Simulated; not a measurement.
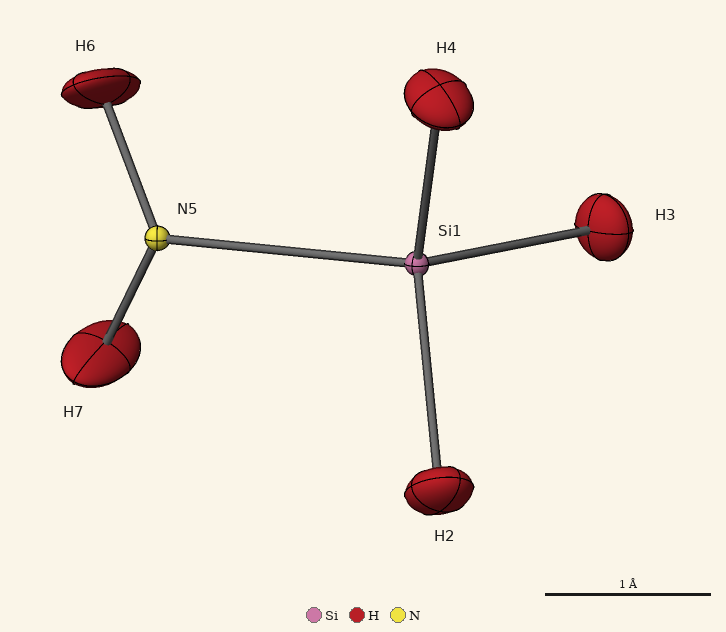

Displacement ellipsoids at the 50 % level, from the internal vibrations of the free molecule (harmonic, no overall translation or rotation; no half-axis is drawn under 0.075 Å). Vibrations computed with RKS PBE0-D4/def2-TZVP. Temperature: 100 K.

List U_eq and the three principal root-mean-square amplitudes for each kind of atom.

```csv
atom,U_eq (Å²),rms amplitudes (Å)
Si1,0.00017,"0.011, 0.011, 0.016"
"H2, H4",0.0159,"0.085, 0.126, 0.156"
H3,0.0148,"0.087, 0.133, 0.139"
N5,0.00062,"0.018, 0.023, 0.032"
"H6, H7",0.0266,"0.068, 0.132, 0.240"
```

The PBE0-D4/def2-TZVP vibrational analysis behind this (7 atoms in its input) needed 10 s on 8 threads of Arm Neoverse V2. The host was shared, so the time is rough. The program was a development build.
